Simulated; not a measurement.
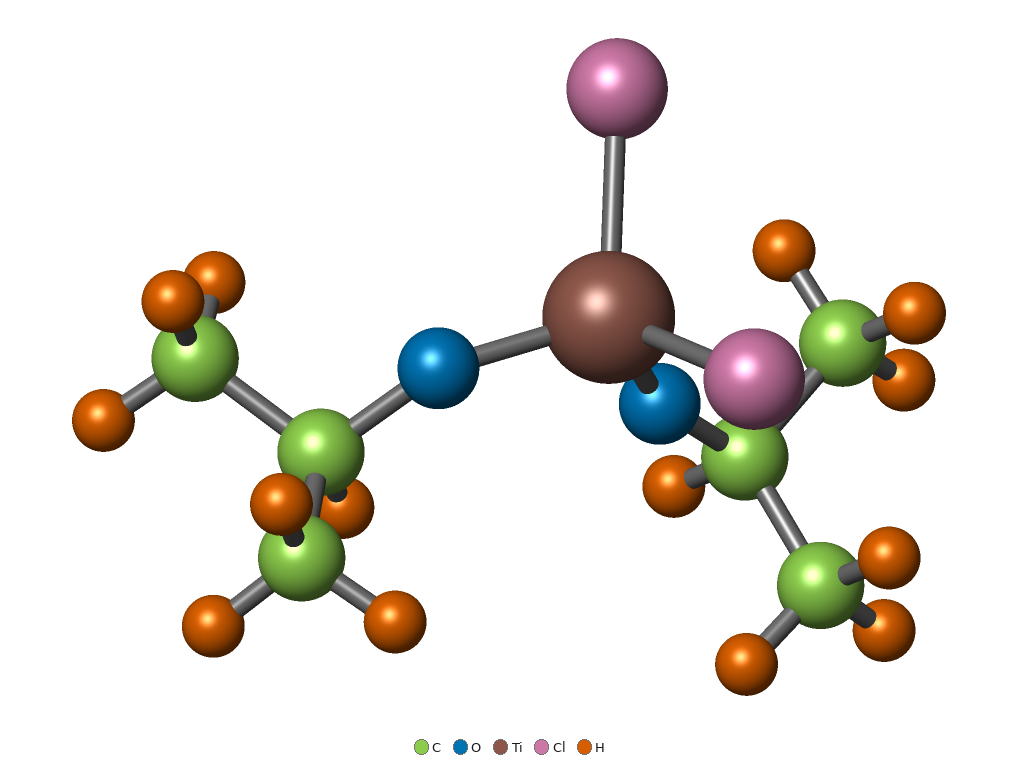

(Drawn from a calculation with the program.)

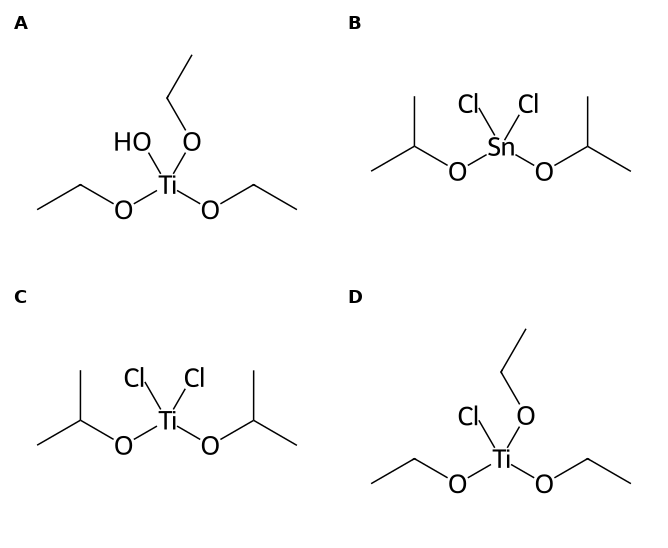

Which structural formula matches the 3D model?

Answer. C, `CC(C)[O][Ti]([Cl])([Cl])[O]C(C)C`.

Run times: 4 timed runs behind this (inputs of 25 to 27 atoms) took 22 s to 1.9 min of wall time each, on one NVIDIA H100 GPU, with 11 threads of AMD EPYC 7R13. The hosts were shared, and the program was a development build.
